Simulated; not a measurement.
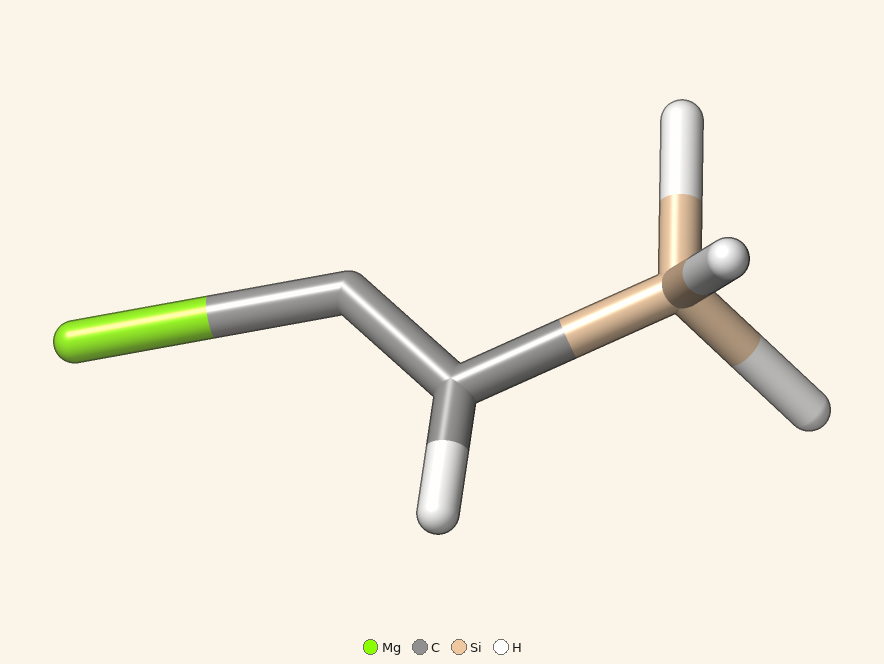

Stick drawing of a structure.

Computed geometry: PBE-D4/def2-SVP optimisation. No frequency run is at hand to confirm it as a minimum.

Q: Which formula does it have?

A: C2H4MgSi, 8 atoms: 2 carbon, 4 hydrogen, 1 magnesium and 1 silicon.

Q: What is the point group of this geometry?

A: Cs.

Q: How many bonds of each kind are drawn?

A: 3 Si–H, 1 C–Mg, 1 C–H, 1 C–C, 1 C–Si. Sticks follow a distance rule.

Timing: the run behind this (8 atoms in its input) took 43 s (wall time) on 2 threads of Arm Neoverse V1. The host was shared, and the program was a development build.
